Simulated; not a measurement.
# LuSb: infrared lines

LuSb (space group F4̄3m, No. 216); a = 6.744 Å. Zone-centre modes computed with PBEsol by linear response (a plane-wave cutoff of 420 eV and 8 × 8 × 8 k-points), at the computed lattice constants. Each line is drawn with a width of 10 cm⁻¹, chosen for the plot; the lines are those of transverse modes, and the longitudinal ones of polar modes lie higher.

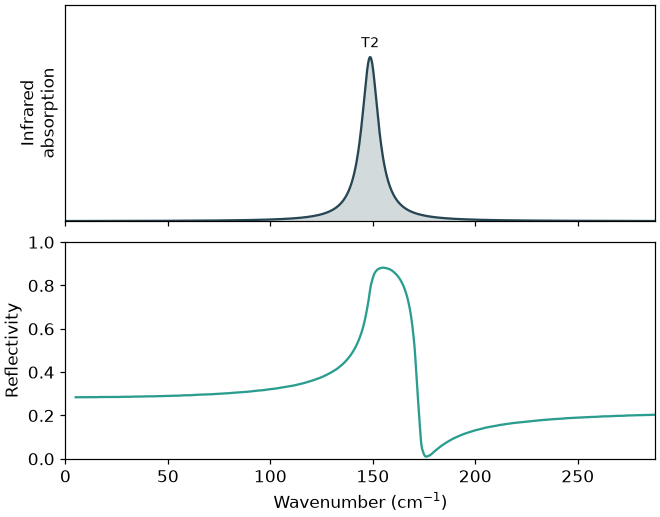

With two atoms in the primitive cell there are 3 optical modes. The two transverse ones lie at 148.7 cm⁻¹; the longitudinal one is lifted by its electric field. The vibrations raise the dielectric constant from 7.99 (electrons alone) to 10.77. By the Lyddane–Sachs–Teller relation the longitudinal partner of the single infrared mode then lies at 173 cm⁻¹. More than 80 % of the light is reflected from about 150 to 165 cm⁻¹: the reststrahlen band. The reflectivity treats each mode as an oscillator whose damping is assumed to be 2 % of its frequency.

This is a hypothetical crystal: its structure was drawn up for calculations, not measured.

Run time: 91 s on 2 threads of Arm Neoverse V2, shared host (DFPT phonons, PBEsol, LuSb, 2 atoms, k-mesh 8×8×8, cutoff 420 eV).
